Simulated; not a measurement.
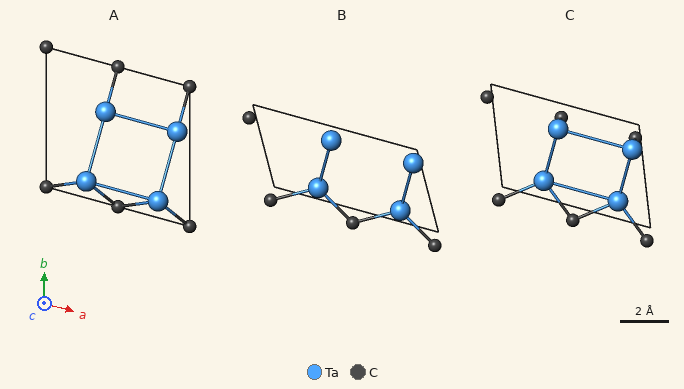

3 geometries from one relaxation of a free-standing layer of Ta2C (a generated structure, set up in Cm) (coarse preliminary run), in shuffled order. The picture is a ball-and-stick view of the 2 × 1 repeat of the cell, outlined in the plane, without the vacuum, seen along the c axis.

All numbers below come from an electronic-structure code, DFT PBE, scalar-relativistic, plane waves, PAW. Settings: plane-wave cutoff 420 eV; k-point mesh 6 × 6 × 1; occupations gaussian; smearing width 0.1 eV; no spin polarisation; cell and atoms relaxed; force threshold 0.04 eV/Å; at most 70 steps.

Q: Put them in the order of the run, from the start to the converged end.

A: A, C, B. They are steps 0, 14, 29, at +1315 meV per atom, +535 meV per atom relative to the last. The energy falls by 1315 meV per atom in 25 accepted moves (29 points after the start). The largest force component goes from 3.7 to 0.035 eV/Å. The line search rejected the trial steps at points 6, 18 of the run, counted from 0. The SCF was repeated twice at an unchanged geometry on a basis and grid sized afresh for the cell, which shifted the energy by 2.1 meV per atom at most. The atom that moves furthest relative to the cell and the layer's centre is a Ta atom (1.20 Å at 24° to the normal (+c side)). Largest moves by element: Ta 1.20 Å, C 0.58 Å. In the plane the drawn cell goes a 6.212 → 7.115 Å (+14.5 %), b 5.841 → 3.554 Å (−39.1 %). Some distances before and after: C–Ta 5.153 → 2.084 Å, Ta–Ta 3.106 → 3.558 Å, Ta–Ta 3.071 → 2.699 Å, Ta–Ta 3.039 → 2.700 Å. New near contacts form, among them: C–Ta (5.15 → 2.08 Å). Bond angles that change, for instance: Ta–Ta–Ta 145.9° → 82.3°, Ta–Ta–C 90.9° → 119.2°, C–Ta–C 90.6° → 117.3°. The program noted that it reset the height of the cell.

The PBE cell relaxation behind this (3 atoms in its input) took 15 min (wall time) on one thread of Intel Xeon at 2.5 GHz (Skylake/Cascade Lake), with a peak memory of 0.58 GiB. Command: `dft run input.yaml --threads 1 --pin off --max-ram 2560MiB --backend cpu --events-out ev --progress --plain --runs-dir out`. The host was shared, so the time is rough. The program was a development build.
